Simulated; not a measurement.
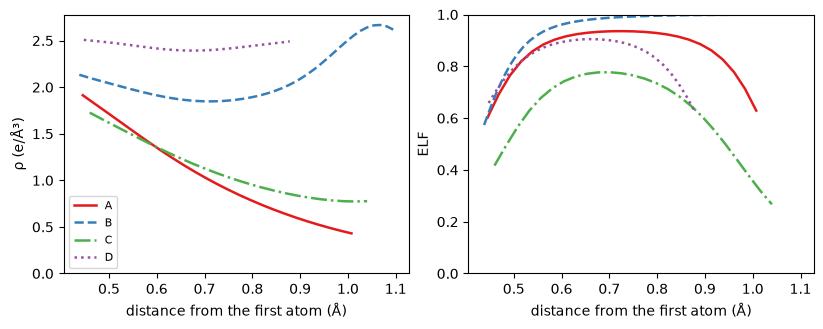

*C2HGeLi. Total electron density and electron localisation function along straight lines between neighbouring atoms. The curves leave out the atomic cores.*

Geometry: B3LYP-D3(BJ)/def2-SVP.

Theory: isolated molecule in a Gaussian basis; Kohn-Sham density functional theory, functional PBE0.

```yaml
atoms:
  - { symbol: C, position_ang: [0.5674, -0.2990, -1.0615] }
  - { symbol: C, position_ang: [-0.1412, 0.6329, -0.4398] }
  - { symbol: Ge, position_ang: [-0.2607, -1.3172, 0.3607] }
  - { symbol: Li, position_ang: [-1.3137, 1.1612, 0.9236] }
  - { symbol: H, position_ang: [1.2418, -0.3769, -1.9203] }
```

Q: Which curve belongs to which contact (C–C, C–Ge, C–H and C–Li)? The first atom named is at distance zero.

A: Curve A: C–Li (1.87 Å): the density is about 0.53 e/Å³ at the midpoint; the ELF peaks at about 0.95 in the valence shell of C, 0.7 Å from its nucleus, and is about 0.85 at the midpoint. Curve B: C–H (1.09 Å): ρ at the midpoint is about 2 e/Å³; the ELF climbs to about 1 towards the hydrogen, as it does in any bond to H; an ordinary covalent bond to hydrogen. Curve C: C–Ge (1.94 Å): ρ is about 0.78 e/Å³ halfway; the ELF peaks at about 0.80 in the valence shell of C, 0.7 Å from its nucleus, and is about 0.45 at the midpoint. Curve D: C–C (1.33 Å): the density is about 2.4 e/Å³ at the midpoint; the ELF peaks at about 0.90 between the atoms: a short, multiple covalent bond.

Run time: the run behind this (5 atoms in its input) needed 6.6 s of wall time on one thread of Arm Neoverse V1. Launch command: `dft run input.yaml --threads 1 --pin off --max-ram 2610MiB --events-out events.jsonl --progress --plain --runs-dir runs`. The host was shared, and the program was a development build.
